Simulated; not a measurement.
# Phonons of YC, coloured by their Grüneisen parameters

YC in the cubic space group Fm3̄m, a = 5.033 Å. Phonons computed with PBEsol by density-functional perturbation theory on 4 × 4 × 4 wavevectors (a plane-wave cutoff of 420 eV and 16 × 16 × 16 k-points).

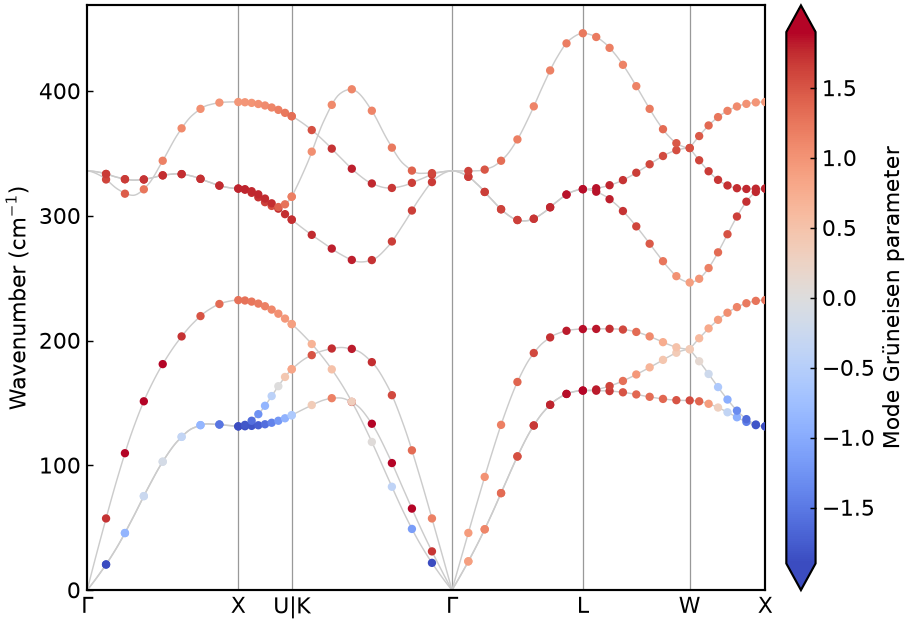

The Grüneisen parameter of a mode, −d ln ω / d ln V, tells how its frequency responds to a change of volume; here it comes from phonons at 98.5 and 101.5 % of the volume. Apart from Γ itself it runs on this path from −2.07 (between Γ and K, about 12 % of the way from Γ, 21.8 cm⁻¹) to 2.04 (between Γ and K, about 37 % of the way from Γ, 102 cm⁻¹). 16 % of the points are negative: these modes stiffen as the crystal expands, and where they dominate, at low temperature, they can make it contract on heating.

The structure was drawn up for calculations; no measured crystal of this kind stands behind it.

Run time: 3.7 min on 4 threads of Arm Neoverse V2, shared host (DFPT phonons, PBEsol, YC, 2 atoms, k-mesh 16×16×16, cutoff 420 eV, q-mesh 4×4×4).
